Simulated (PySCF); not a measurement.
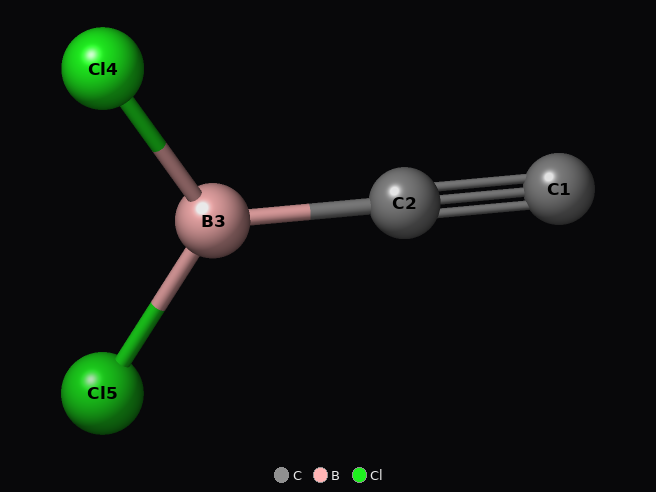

Charge 0, doublet. The geometry was computed by an optimisation with PBE0-D3(BJ)/def2-SVP. No frequency run is at hand to confirm it as a minimum. Method: UKS B3LYP, IGLO-III on B C Cl, non-relativistic (PySCF 2.14.0).

Give the isotropic hyperfine couplings (Fermi-contact term alone) of C1, C2, B3, Cl4, Cl5.

```csv
atom,isotope,a_iso (MHz)
C1,13C,1001.4
C2,13C,158.3
B3,11B,25.4
Cl4,35Cl,−1.5
Cl5,35Cl,−1.5
```

The PySCF run behind this (5 atoms in its input) took 24 s on one thread (processor not recorded).
